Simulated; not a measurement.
## BNH$_{4}$O: geometry relaxation

System: BNH$_{4}$O.
Method: RKS r2SCAN-D4/def2-SVP.

It belongs to a series of runs on one base structure; here: end point B relaxed. Figures and captions count atoms from 1; the log counts them from 0 in places.

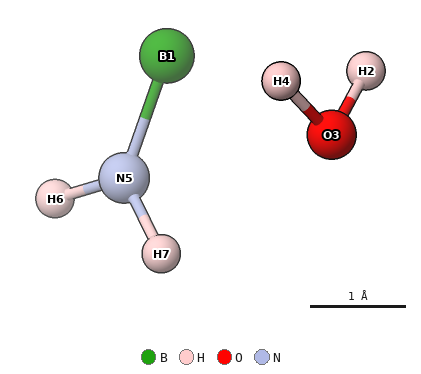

**Figure 1.** The starting structure (ball-and-stick view, seen at a tilt; atoms are numbered from 1 in the order of the input). Bond lengths as drawn: B–N 1.38 Å, H–N 1.02 Å and H–O 0.97 to 0.99 Å.

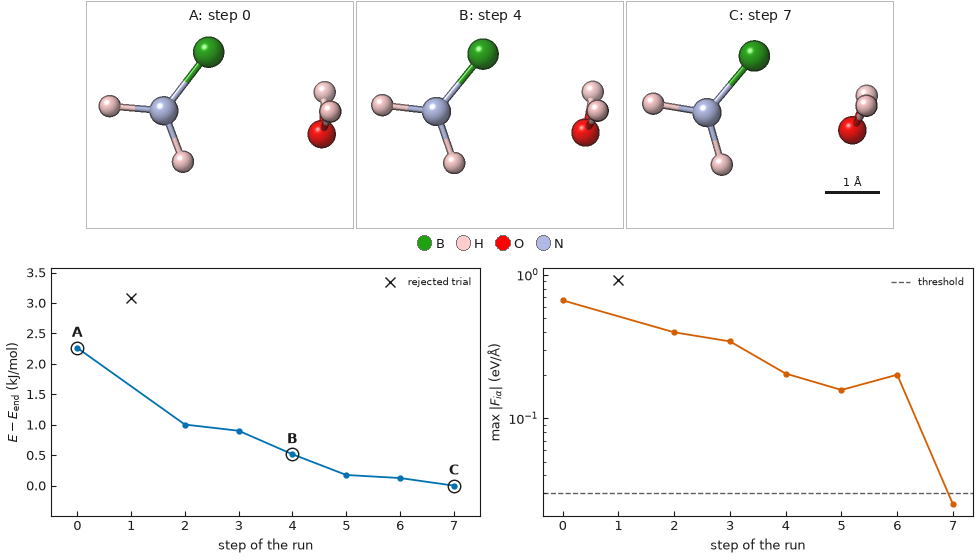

**Figure 2.** Frames of the relaxation (ball-and-stick view, seen on its broad side) above the curves, on which the letters mark them (the first geometry is step 0 here and step 1 in the log).

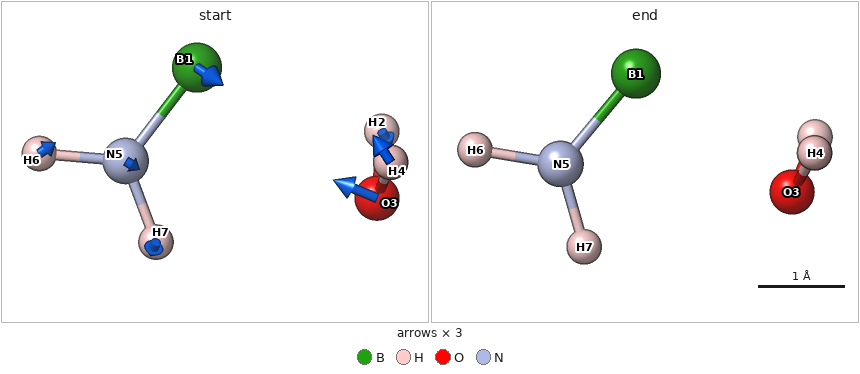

**Figure 3.** Before (left) and after (right) the relaxation, at one scale (ball-and-stick view, seen on its broad side). The blue arrows give the displacements, magnified 3 times. The largest move after the best rigid fit is that of O3, 0.19 Å. Largest moves by element: O 0.19 Å, B 0.15 Å, H 0.13 Å, N 0.07 Å. Distances before and after: H2–O3 0.987 → 0.972 Å, B1–N5 1.378 → 1.384 Å. Among the angles that change: B1–N5–H7 122.1° → 124.4°, B1–N5–H6 122.5° → 120.3°. The energy falls by 2.26 kJ/mol in 7 geometry steps. Largest force component: 0.66 eV/Å at the start, 0.025 eV/Å at the end. The line search rejected the trial step at point 1 (counted from 0) and went back. (Atoms are counted from 1 in the order of the input.)

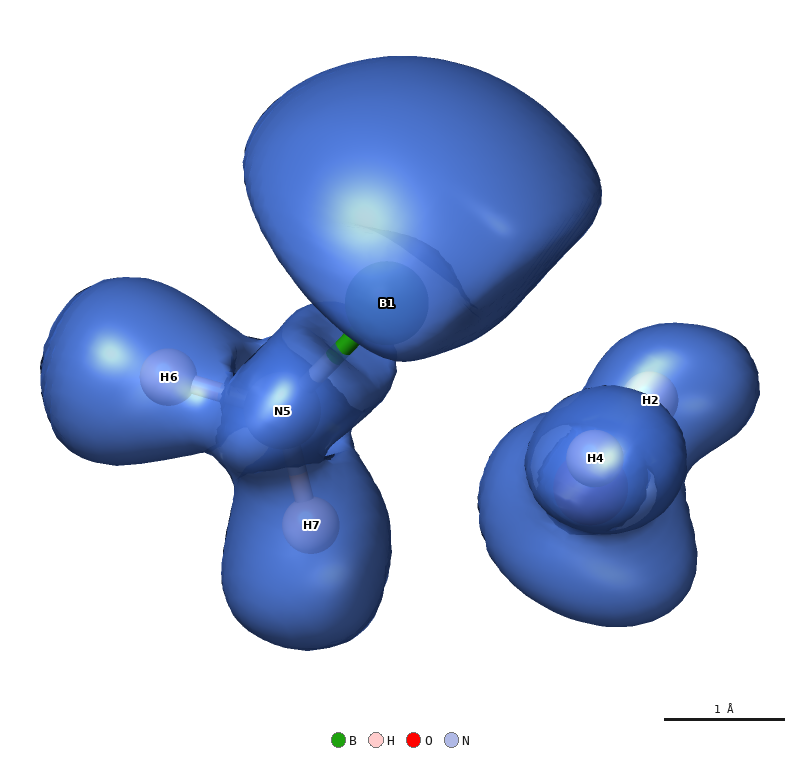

**Figure 4.** Isosurface of the ELF at 0.75 (blue), seen at a tilt. Only the valence region is drawn (cores and ρ < 0.01 e/Å³ removed). Values along some short contacts: B1···O3 (2.30 Å): the ELF is only about 0.25 between them. B–N (1.38 Å): the ELF peaks at about 0.95 between the atoms, which marks a shared but strongly polarised pair.

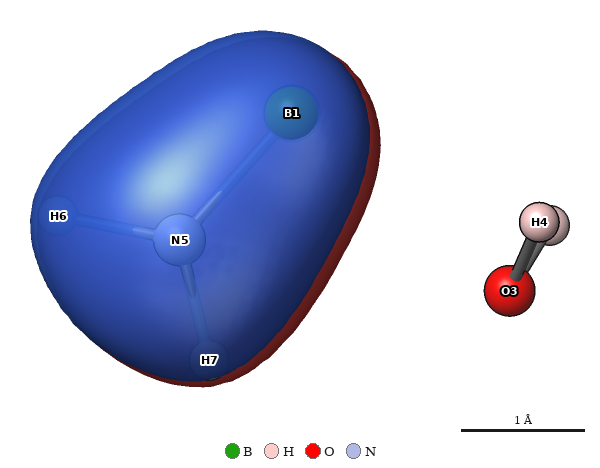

**Figure 5.** One frontier orbital at ±0.1 Å⁻³ᐟ² (blue and red are the two phases), seen face on. The HOMO−1, at −7.67 eV. Its weight (Hirshfeld) is mainly on N5 (70 %) and B1 (20 %).

These pictures come from the run below.

**The input**
```yaml
crystal:
  periodic: [false, false, false]
  atoms:
    - { symbol: B, position_ang: [-0.823808, -0.893902, 0.3286] }
    - { symbol: H, position_ang: [1.204065, 0.147071, 1.043636] }
    - { symbol: O, position_ang: [1.508359, 0.25483, 0.110808] }
    - { symbol: H, position_ang: [1.777367, -0.654005, -0.093523] }
    - { symbol: "N", position_ang: [-1.330934, -0.139025, -0.706827] }
    - { symbol: H, position_ang: [-2.294746, -0.21571, -1.016369] }
    - { symbol: H, position_ang: [-0.767803, 0.548841, -1.199525] }
basis:
  gaussian: { orbitals: def2-SVP }
hamiltonian:
  xc: r2scan
  dispersion: d4
relax:
  f_tol: 0.03
  max_steps: 50
output:
  orbitals: {}
```

Launched with:
```bash
dft run input.yaml --threads 1 --pin off --max-ram 2048MiB --backend cpu --events-out ev --progress --plain --runs-dir out
```

**The program's output**
```
The last accepted step is kept in [file] (removed where the run ends without a failure and the disk answers)
Engine: dft, aarch64-unknown-linux-gnu
Functional definition: r2SCAN
  parameter k0 = 0.174
  parameter k1 = 0.065
  parameter a1 = 4.9479
  exchange = r2scan_x(k0 = k0, k1 = k1, a1 = a1)
  correlation = r2scan_c
701 factors; their error is unknown
mean field evaluation 1: about -4262.4843 eV, gradient 6.7e1 eV
mean field evaluation 2: about -4235.8778 eV, gradient 1.3e2 eV
mean field evaluation 4: about -4270.7994 eV, gradient 6.7e0 eV
mean field evaluation 8: about -4270.9063 eV, gradient 1.1e-1 eV
mean field evaluation 16: about -4270.8800 eV, gradient 3.3e-5 eV
mean field -4270.87995613 eV, -156.9519434815 hartree, gradient 3.3e-5 eV, S^2 0.000000; 0 other end points of the search recorded, 0 dependent functions left out
the calculation of the forces begins
reference -4270.87996438 eV, -156.9519437845 hartree; 12, 12 occupied and 50, 50 virtual orbitals, 701 factors
relax step   1: F+E_penalty+E_count = -4270.89863572 eV  Δ(F+E_penalty+E_count) = +0.000e0 eV  max|allowed force component| = 6.625e-1 eV/Å  Δτ_max = 0.0000 Å  (26 SCF iters, accepted)
these checks for a lower state are left out or cut short: starts, cluster_reference, orbital_swaps, neighbouring_geometries, increment
701 factors; their error is unknown
mean field -4270.87122808 eV, -156.9516227315 hartree, gradient 9.8e-6 eV, S^2 0.000000; 0 other end points of the search recorded, 0 dependent functions left out
the calculation of the forces begins
reference -4270.87123629 eV, -156.9516230330 hartree; 12, 12 occupied and 50, 50 virtual orbitals, 701 factors
relax step   2: F+E_penalty+E_count = -4270.89019909 eV  Δ(F+E_penalty+E_count) = +8.437e-3 eV  max|allowed force component| = 9.241e-1 eV/Å  Δτ_max = 0.1919 Å  (33 SCF iters, rejected (line search))
these checks for a lower state are left out or cut short: starts, cluster_reference, orbital_swaps, neighbouring_geometries, increment
701 factors; their error is unknown
mean field evaluation 32: about -4270.8929 eV, gradient 2.3e-5 eV
mean field -4270.89286834 eV, -156.9524179962 hartree, gradient 2.3e-5 eV, S^2 0.000000; 0 other end points of the search recorded, 0 dependent functions left out
the calculation of the forces begins
reference -4270.89287655 eV, -156.9524182981 hartree; 12, 12 occupied and 50, 50 virtual orbitals, 701 factors
relax step   3: F+E_penalty+E_count = -4270.91168941 eV  Δ(F+E_penalty+E_count) = -1.305e-2 eV  max|allowed force component| = 3.969e-1 eV/Å  Δτ_max = 0.0945 Å  (28 SCF iters, accepted)
these checks for a lower state are left out or cut short: starts, cluster_reference, orbital_swaps, neighbouring_geometries, increment
701 factors; their error is unknown
mean field -4270.89382220 eV, -156.9524530500 hartree, gradient 1.6e-5 eV, S^2 0.000000; 0 other end points of the search recorded, 0 dependent functions left out
the calculation of the forces begins
reference -4270.89383031 eV, -156.9524533482 hartree; 12, 12 occupied and 50, 50 virtual orbitals, 701 factors
relax step   4: F+E_penalty+E_count = -4270.91274413 eV  Δ(F+E_penalty+E_count) = -1.055e-3 eV  max|allowed force component| = 3.432e-1 eV/Å  Δτ_max = 0.0683 Å  (28 SCF iters, accepted)
these checks for a lower state are left out or cut short: starts, cluster_reference, orbital_swaps, neighbouring_geometries, increment
701 factors; their error is unknown
mean field -4270.89783984 eV, -156.9526006957 hartree, gradient 1.6e-5 eV, S^2 0.000000; 0 other end points of the search recorded, 0 dependent functions left out
the calculation of the forces begins
reference -4270.89784796 eV, -156.9526009941 hartree; 12, 12 occupied and 50, 50 virtual orbitals, 701 factors
relax step   5: F+E_penalty+E_count = -4270.91674374 eV  Δ(F+E_penalty+E_count) = -4.000e-3 eV  max|allowed force component| = 2.048e-1 eV/Å  Δτ_max = 0.0334 Å  (27 SCF iters, accepted)
these checks for a lower state are left out or cut short: starts, cluster_reference, orbital_swaps, neighbouring_geometries, increment
701 factors; their error is unknown
mean field -4270.90134899 eV, -156.9527296545 hartree, gradient 1.6e-5 eV, S^2 0.000000; 0 other end points of the search recorded, 0 dependent functions left out
the calculation of the forces begins
reference -4270.90135712 eV, -156.9527299531 hartree; 12, 12 occupied and 50, 50 virtual orbitals, 701 factors
relax step   6: F+E_penalty+E_count = -4270.92027239 eV  Δ(F+E_penalty+E_count) = -3.529e-3 eV  max|allowed force component| = 1.575e-1 eV/Å  Δτ_max = 0.0623 Å  (28 SCF iters, accepted)
these checks for a lower state are left out or cut short: starts, cluster_reference, orbital_swaps, neighbouring_geometries, increment
701 factors; their error is unknown
mean field -4270.90184628 eV, -156.9527479294 hartree, gradient 1.2e-5 eV, S^2 0.000000; 0 other end points of the search recorded, 0 dependent functions left out
the calculation of the forces begins
reference -4270.90185440 eV, -156.9527482278 hartree; 12, 12 occupied and 50, 50 virtual orbitals, 701 factors
relax step   7: F+E_penalty+E_count = -4270.92079418 eV  Δ(F+E_penalty+E_count) = -5.218e-4 eV  max|allowed force component| = 2.011e-1 eV/Å  Δτ_max = 0.0374 Å  (27 SCF iters, accepted)
these checks for a lower state are left out or cut short: starts, cluster_reference, orbital_swaps, neighbouring_geometries, increment
701 factors; their error is unknown
mean field evaluation 64: about -4270.9031 eV, gradient 3.8e-5 eV
mean field -4270.90312460 eV, -156.9527949068 hartree, gradient 1.5e-5 eV, S^2 0.000000; 0 other end points of the search recorded, 0 dependent functions left out
the calculation of the forces begins
reference -4270.90313271 eV, -156.9527952051 hartree; 12, 12 occupied and 50, 50 virtual orbitals, 701 factors
relax step   8: F+E_penalty+E_count = -4270.92208226 eV  Δ(F+E_penalty+E_count) = -1.288e-3 eV  max|allowed force component| = 2.518e-2 eV/Å  Δτ_max = 0.0256 Å  (27 SCF iters, accepted)
701 factors; their error is unknown
mean field -4270.90312460 eV, -156.9527949068 hartree, gradient 1.5e-5 eV, S^2 0.000000; 1 other end points of the search recorded, 0 dependent functions left out
the calculation of the forces begins
reference -4270.90313271 eV, -156.9527952051 hartree; 12, 12 occupied and 50, 50 virtual orbitals, 701 factors
Total energy: -4270.92209038 eV, -156.9534918863 hartree
Atom 0 at    -0.685787    -0.903604     0.265609 Å, force     0.007478    -0.016169     0.012191 eV/Å
Atom 1 at     1.243030     0.226886     1.044147 Å, force     0.002251    -0.000552    -0.002087 eV/Å
Atom 2 at     1.335216     0.179999     0.078122 Å, force    -0.006226     0.001864    -0.001545 eV/Å
Atom 3 at     1.679262    -0.721283    -0.034797 Å, force    -0.002729     0.001691     0.002842 eV/Å
Atom 4 at    -1.268778    -0.112883    -0.709379 Å, force    -0.005527     0.025179    -0.024735 eV/Å
Atom 5 at    -2.239722    -0.257172    -0.974143 Å, force    -0.006412    -0.007381     0.008219 eV/Å
Atom 6 at    -0.790720     0.636157    -1.202758 Å, force     0.011165    -0.004632     0.005115 eV/Å
Dipole moment:     0.041677     0.378644    -0.350193 e Å
```

**Trajectory as extended XYZ (Å, eV, eV/Å), 8 frames, from step=1 to step=8**
```
7
Properties=species:S:1:pos:R:3:forces:R:3 step=1 energy=-4270.89864
B    -0.8238   -0.8939    0.3286    0.0776   0.0259   0.0195
H     1.2041    0.1471    1.0436    0.2040   0.0801  -0.6625
O     1.5084    0.2548    0.1108   -0.3398  -0.1226   0.6445
H     1.7774   -0.6540   -0.0935    0.0140   0.0010  -0.0058
N    -1.3309   -0.1390   -0.7068    0.0580  -0.0052   0.0240
H    -2.2947   -0.2157   -1.0164   -0.0920  -0.0243  -0.0176
H    -0.7678    0.5488   -1.1995    0.0783   0.0452  -0.0020
7
Properties=species:S:1:pos:R:3:forces:R:3 step=2 energy=-4270.89020 accepted=F
B    -0.8081   -0.9021    0.3740    0.1163   0.0178  -0.0325
H     1.1434    0.1574    0.9934    0.0263   0.1837  -0.4208
O     1.3363    0.2249    0.0313    0.4268  -0.9241   0.5835
H     1.7769   -0.6501   -0.0981   -0.3818   0.7419  -0.0655
N    -1.2662   -0.1443   -0.6836   -0.1666   0.1274  -0.1436
H    -2.2225   -0.2074   -1.0259    0.0112  -0.0183   0.0502
H    -0.6874    0.5696   -1.1244   -0.0323  -0.1284   0.0286
7
Properties=species:S:1:pos:R:3:forces:R:3 step=3 energy=-4270.91169
B    -0.7906   -0.8844    0.3340    0.0634  -0.0286   0.0616
H     1.1863    0.1396    1.0348    0.0502   0.1096  -0.3756
O     1.4190    0.2362    0.0863   -0.0082  -0.3891   0.3969
H     1.7855   -0.6514   -0.0877   -0.1109   0.2630  -0.0284
N    -1.3082   -0.1302   -0.6973    0.0106   0.0570  -0.0849
H    -2.2733   -0.2155   -1.0050   -0.0207  -0.0188   0.0195
H    -0.7462    0.5538   -1.1983    0.0157   0.0068   0.0109
7
Properties=species:S:1:pos:R:3:forces:R:3 step=4 energy=-4270.91274
B    -0.7413   -0.8668    0.3432   -0.0031  -0.0288  -0.0076
H     1.1497    0.1409    1.0240    0.0457   0.0710  -0.1049
O     1.3926    0.2359    0.0825    0.0346  -0.3432   0.1253
H     1.7198   -0.6654   -0.1000   -0.0545   0.2623   0.0001
N    -1.2667   -0.1543   -0.7160   -0.0443   0.1795  -0.0467
H    -2.2478   -0.2185   -0.9804    0.0591  -0.0486   0.0142
H    -0.7337    0.5763   -1.1865   -0.0376  -0.0921   0.0196
7
Properties=species:S:1:pos:R:3:forces:R:3 step=5 energy=-4270.91674
B    -0.7402   -0.8647    0.3372   -0.0214  -0.0190   0.0042
H     1.1687    0.1385    1.0328    0.0289   0.0631  -0.0879
O     1.3929    0.2300    0.0874    0.0003  -0.2048   0.1148
H     1.7268   -0.6653   -0.0979   -0.0264   0.1383  -0.0171
N    -1.2820   -0.1299   -0.6990   -0.0156   0.0893  -0.0984
H    -2.2515   -0.2351   -0.9938    0.0889  -0.0089   0.0495
H    -0.7422    0.5745   -1.2000   -0.0547  -0.0580   0.0350
7
Properties=species:S:1:pos:R:3:forces:R:3 step=6 energy=-4270.92027
B    -0.7249   -0.8883    0.3028   -0.0063   0.0623  -0.0762
H     1.2130    0.1809    1.0439   -0.0028   0.0308   0.0151
O     1.3613    0.2041    0.0837   -0.0144  -0.0279   0.0194
H     1.7128   -0.6876   -0.0680    0.0033  -0.0099  -0.0258
N    -1.2764   -0.1187   -0.7082    0.0810  -0.1232   0.1575
H    -2.2458   -0.2445   -0.9793   -0.1079  -0.0018  -0.0415
H    -0.7675    0.6022   -1.2081    0.0471   0.0696  -0.0485
7
Properties=species:S:1:pos:R:3:forces:R:3 step=7 energy=-4270.92079
B    -0.7009   -0.8962    0.2774   -0.0021   0.0717  -0.0733
H     1.2381    0.2076    1.0515    0.0088   0.0045  -0.1345
O     1.3375    0.1852    0.0825   -0.0433   0.0505   0.1464
H     1.6952   -0.7066   -0.0483    0.0176  -0.0606  -0.0126
N    -1.2707   -0.1105   -0.7129    0.1066  -0.1666   0.2011
H    -2.2410   -0.2555   -0.9682   -0.1411   0.0081  -0.0660
H    -0.7858    0.6240   -1.2152    0.0535   0.0925  -0.0612
7
Properties=species:S:1:pos:R:3:forces:R:3 step=8 energy=-4270.92208
B    -0.6858   -0.9036    0.2656    0.0075  -0.0162   0.0122
H     1.2430    0.2269    1.0441    0.0023  -0.0006  -0.0021
O     1.3352    0.1800    0.0781   -0.0062   0.0019  -0.0015
H     1.6793   -0.7213   -0.0348   -0.0027   0.0017   0.0028
N    -1.2688   -0.1129   -0.7094   -0.0055   0.0252  -0.0247
H    -2.2397   -0.2572   -0.9741   -0.0064  -0.0074   0.0082
H    -0.7907    0.6362   -1.2028    0.0112  -0.0046   0.0051
```

**Summary**

| quantity | value |
| --- | --- |
| outcome | converged |
| total energy | −4270.9221 eV |
| mean-field energy | −4270.9031 eV |
| largest force (length of the vector) at the end | 0.036 eV/Å |
| hardware | 1 thread of Arm Neoverse N1, 24 GiB of memory available, shared host |
| wall time | 32 s |
| peak memory | 0.13 GiB |
